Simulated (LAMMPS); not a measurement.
# From melt to solid: 75SiO₂–12Al₂O₃–12CaO (mol %) glass

125 atoms are held at 4500 K as a melt and then, over the shaded 420 ps, cooled to 300 K at 10 K/ps at fixed volume, with the pair potential of Pedone and co-workers (2006) in LAMMPS; after 20 ps more at zero pressure the cell has 2.65 g/cm³. Dots are single snapshots, and so few atoms make the temperature jump about.

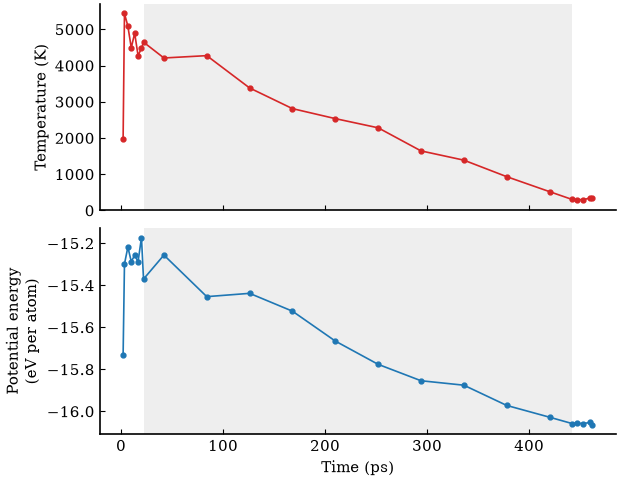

From the melt to the end the potential energy falls by 0.78 eV per atom. Atoms that swing about fixed places lose 3/2 k_B of it for each kelvin, 0.55 eV from the mean 4556 K of the melt to 331 K; the other 0.23 eV goes with the change of structure, and with the wider swings of a melt. 10 K/ps is 1 × 10¹³ K/s, far faster than a real melt is cooled.

Values given without a source come from calculations.

Cost of the run (LAMMPS, preparing the cell, CaAl2Si6O16, 125 atoms): 2 min of wall time on 1 thread of Intel Xeon Platinum 8488C (Sapphire Rapids), shared host.
